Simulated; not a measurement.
# Random alloy of the zinc-blende GaP-GaAs line, x = 0.5 (64 atoms): relaxation and levels of theory

Which bonds does the relaxation leave, and how do the Kohn-Sham gap, forces and pressure change with k-mesh and functional?

Calculated with an electronic-structure code: Kohn-Sham DFT, PBE, PAW (set soft_2), plane waves; cutoff 420 eV, Γ point, fermi-dirac smearing of 0.025 eV.

**The cell**

The cell holds 64 atoms: 32 Ga, 16 P and 16 As. Its edges and angles: a = 11.260 Å, b = 11.260 Å, c = 11.260 Å, α = 90.0°, β = 90.0°, γ = 90.0°. It derives from GaP (zinc-blende GaP-GaAs) and GaAs, repeated 2×2×2. Zinc-blende GaP-GaAs: 64 atoms, 16 of 32 P sites given to As at random, cell and internal coordinates interpolated linearly between the end members (Vegard's rule); not relaxed, displaced by a Gaussian of 0.02 Å. Lattice constants are starting values near those of PBE.

Cell and atoms were relaxed with PBE. The walk converged after 4 steps by the program's count, with a largest force component of 0.00249 eV/Å; it began at an r.m.s. force component of 0.34 eV/Å. The edges went from 11.260, 11.260, 11.260 to 11.259, 11.258, 11.257 Å, and the volume from 22.307 to 22.294 Å³ an atom (-0.1 %).

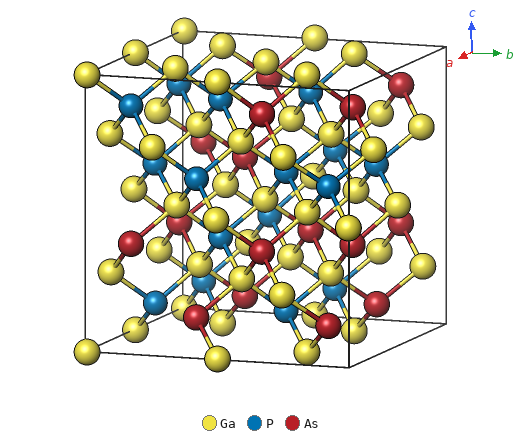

The relaxed cell. Bonds to atoms that aren't drawn are left out. Some periodic images of atoms are drawn too.

The input of the reference single point:

```yaml
crystal:
  lattice:
    - [11.25916, 4.0e-05, 0.00018]
    - [4.0e-05, 11.25776, -0.00031]
    - [0.00018, -0.00031, 11.25676]
  atoms:
    - { symbol: Ga, position: [0.9994, 0.00636, 0.9985] }
    - { symbol: P, position: [0.12505, 0.12598, 0.12391] }
    - { symbol: Ga, position: [0.00528, 0.25038, 0.25062] }
    - { symbol: P, position: [0.12383, 0.37583, 0.37549] }
    [... 58 atom lines left out ...]
    - { symbol: Ga, position: [0.75025, 0.74955, 0.50729] }
    - { symbol: P, position: [0.87373, 0.87466, 0.62661] }
kpoints:
  mp_grid: { grid: [1, 1, 1] }
hamiltonian:
  xc: pbe
scf:
  occupations: { method: fermi_dirac, width: 0.025 }
output:
  forces: true
  stress: true
  populations: true
  dos:
    method: { smearing: { sigma: 0.08 } }
    de: 0.05
    projected: { site_lists: { As: [As], Ga: [Ga], P: [P] } }
  eigenvalues: true
  write_density: true
  write_potential: true
  volumetric_format: npy
```

**Bonds after relaxation**

Bonds by pair of elements; cutoffs follow the first minimum of g(r), held within bounds set by covalent radii, and pairs that aren't listed don't count as bonded:

| pair A-B | cutoff (Å) | bonds | mean length (Å) | spread (Å) | shortest (Å) | B about A | A about B |
| --- | --- | --- | --- | --- | --- | --- | --- |
| Ga-As | 2.88 | 64 | 2.47 | 0.006 | 2.46 | 2 | 4 |
| Ga-P | 2.83 | 64 | 2.40 | 0.009 | 2.38 | 2 | 4 |

How many atoms have how many bonded neighbours:

| element | mean | 4 |
| --- | --- | --- |
| As | 4 | 16 |
| Ga | 4 | 32 |
| P | 4 | 16 |

**Levels of theory**

Single points at the relaxed geometry:

| functional | k-mesh | Kohn-Sham gap (eV) | pressure (GPa) | r.m.s. force component (eV/Å) | SCF cycles | time |
| --- | --- | --- | --- | --- | --- | --- |
| PBE | 1×1×1 | 0.797 | 0.00 | 0.001 | 9 | 52 s |
| PBE | 2×2×2 | 0.811 | -0.24 | 0.012 | 8 | 7 min |
| HSE06 | 1×1×1 | 1.751 | -2.00 | 0.017 | 24 | 14 min |
| r2SCAN | 1×1×1 | 1.293 | -2.57 | 0.018 | 9 | 1.9 min |
| PBEsol | 1×1×1 | 0.721 | -2.86 | 0.009 | 8 | 46 s |

The gap is that between the highest filled and lowest empty Kohn-Sham level on the run's k-points. Cutoffs: 420 eV for PBE, HSE06 and PBEsol; 500 eV for r2SCAN. Times come from shared hosts and are rough.

**Findings**

The Kohn-Sham gap is 0.80 eV with PBE on the 1×1×1 mesh and 0.81 eV on 2×2×2. On the 1×1×1 mesh HSE06 changes the gap by +0.95 eV against PBE. Carrying that shift over to the 2×2×2 mesh gives 0.81 + 0.95 = 1.77 eV, an estimate that takes the shift to be alike at all k-points. On the reference's mesh the gap changes with r2SCAN by +0.50 eV and PBEsol by -0.08 eV. Against the reference the pressure changes with HSE06 by -2.0 GPa, r2SCAN by -2.6 GPa and PBEsol by -2.9 GPa; a negative change means a smaller volume than PBE would take. The denser mesh moves the energy by -84.3 meV/atom and the pressure by -0.23 GPa, so the reference mesh, on which the relaxation ran, isn't converged.

Limits: All single points share the geometry relaxed with PBE. One random arrangement of the atoms on their sites. In some runs the program notes that it cut back its work space to fit the memory limit, the exchange threshold is loose for the stress and the SCF threshold is loose for the stress. Spin–orbit coupling is left out; it splits the top valence bands of compounds with Ge, As, Se, Sb or Te and narrows their gaps.

Wall times in the study that this comes from, which may hold more runs than are used here (Ga2AsP, 64 atoms), all on 4 threads of Intel Xeon at 2.50GHz (Skylake/Cascade Lake), shared host:

| run | level | k-mesh | cutoff | wall time |
| --- | --- | --- | --- | --- |
| SCF | PBE | 1×1×1 | 420 eV | 39 s |
| cell relaxation | PBE | 1×1×1 | 420 eV | 2.7 min |
| SCF and DOS | PBE | 1×1×1 | 420 eV | 52 s |
| SCF and DOS | PBE | 2×2×2 | 420 eV | 7 min |
| SCF and DOS | HSE06 | 1×1×1 | 420 eV | 14 min |
| SCF and DOS | r2SCAN | 1×1×1 | 500 eV | 1.9 min |
| SCF and DOS | PBEsol | 1×1×1 | 420 eV | 46 s |

[Logs are printed without paths, hosts, clocks, repeated set-up lines and the standing remarks that a program may print on its own settings, such as how far it seeks lower states.]

[Hosts, paths, dates, database ids (printed as entryN), source tags and the programs' standing remarks are cut or masked in the printed files.]
